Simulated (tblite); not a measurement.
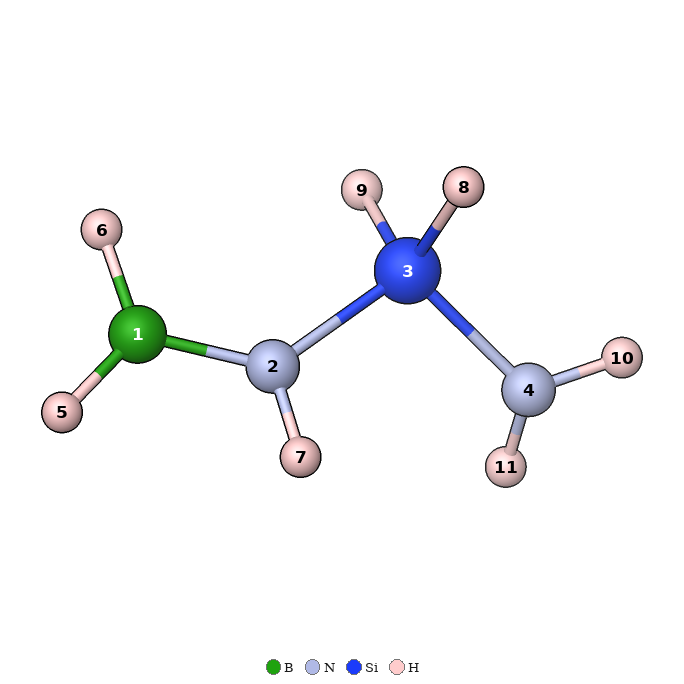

Atoms carry their numbers in the input. The computed structure is the end point of a GFN2-xTB optimisation. A GFN2-xTB frequency run at this geometry shows a minimum.

Give the bond lengths.

```tsv
bond	length (Å)	order
B1–N2	1.390	single
B1–H5	1.174	single
B1–H6	1.171	single
N2–Si3	1.744	single
N2–H7	1.010	single
Si3–N4	1.726	single
Si3–H8	1.466	single
Si3–H9	1.467	single
N4–H10	1.006	single
N4–H11	1.008	single
```

Time and hardware: the GFN2-xTB harmonic vibrations run behind this (11 atoms in its input) took 0.18 s on one thread of Arm Neoverse V1, with a peak memory of 0.18 GiB. The host was shared with other jobs.
